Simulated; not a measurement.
# CH5OSi (doublet): what the fields show

The calculation's input:

```
crystal:
  periodic: [false, false, false]
  atoms:
    - { symbol: C, position_ang: [-0.8326, 0.4909, -0.7444] }
    - { symbol: Si, position_ang: [0.6084, 0.0305, 0.1153] }
    - { symbol: O, position_ang: [0.2048, -0.7388, 1.5168] }
    - { symbol: H, position_ang: [-0.9309, 0.2859, -1.801] }
    - { symbol: H, position_ang: [-1.6173, 1.1259, -0.2583] }
    - { symbol: H, position_ang: [1.4501, 1.2293, 0.4125] }
    - { symbol: H, position_ang: [1.3966, -0.9118, -0.7241] }
    - { symbol: H, position_ang: [-0.187, -1.5689, 1.4273] }
basis:
  gaussian:
    orbitals: def2-TZVPP
hamiltonian:
  xc: r2scan
magnetization:
  spin_polarized: true
  initial_magnetization: 1.0
output:
  orbitals: {}
```

Run with:

```sh
python energy_ch5osi.py
```

Computed with SCF r2SCAN, Gaussian basis.

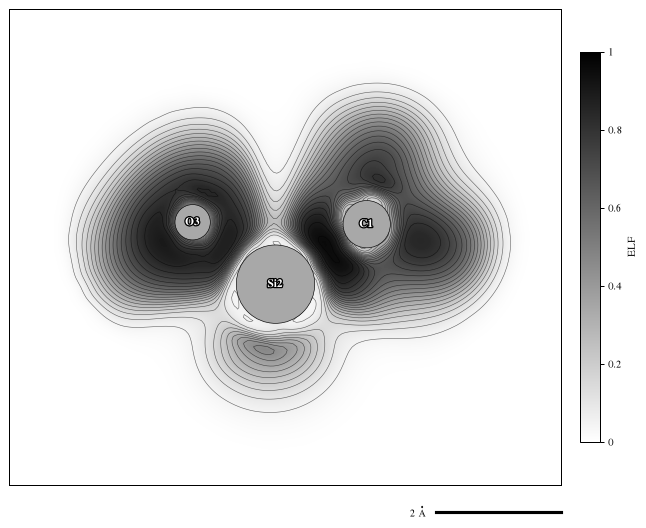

Figure 1. ELF on the plane of atoms C1, Si2 and O3. Grey discs cover the atomic cores.

> Read the bonding off the picture.

The plane passes through C, Si and O nuclei. Si–O (1.65 Å): the ELF peaks at about 0.85 between the atoms: a polar covalent bond. C–Si (1.74 Å): the ELF peaks at about 0.95 between the atoms; a covalent bond. The ELF also peaks beside O3, away from the bonds: non-bonding electrons, paired or unpaired.

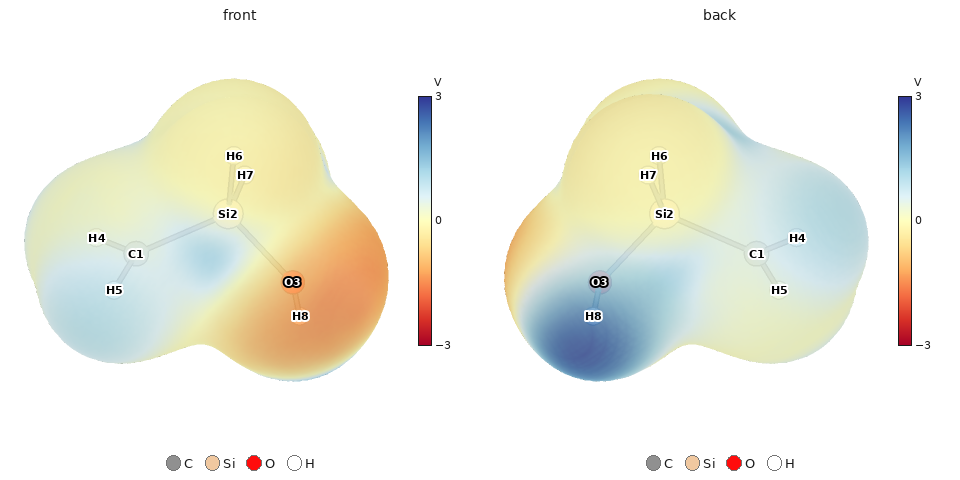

Figure 2. The electrostatic potential painted on the density surface at 0.002 e/bohr³, seen from the front and from behind; the colour scale runs from red (negative) to blue (positive).

> Describe the electrostatic potential map.

The most negative region (about −1.4 V) lies over O3, the most positive (about +2.6 V) over H8. O3 is a likely acceptor of a hydrogen bond.

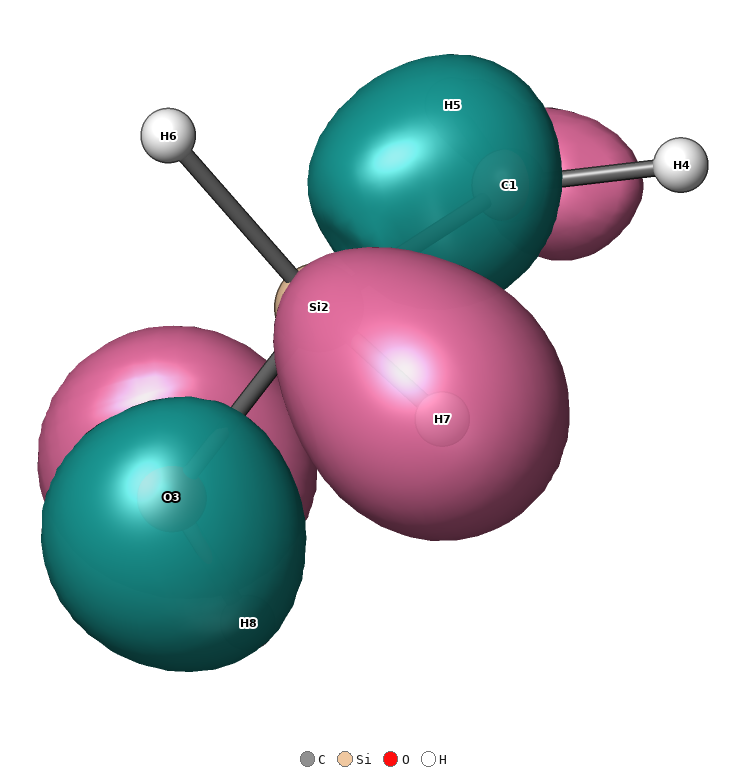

Figure 3. The HOMO−1 (α) at ±0.15 Å⁻³ᐟ² (teal and pink are the two phases), seen at an oblique angle.

> Where does this orbital lie, and at what energy?

By Hirshfeld shares it lies mainly on O3 (about 50 %), Si2 (about 15 %), H7 (about 15 %) and C1 (about 15 %). Its energy is −7.61 eV.

Cost: the run behind this (8 atoms in its input) needed 11 s on one thread of Arm Neoverse V1. The host was shared with other jobs. The program was a development build.
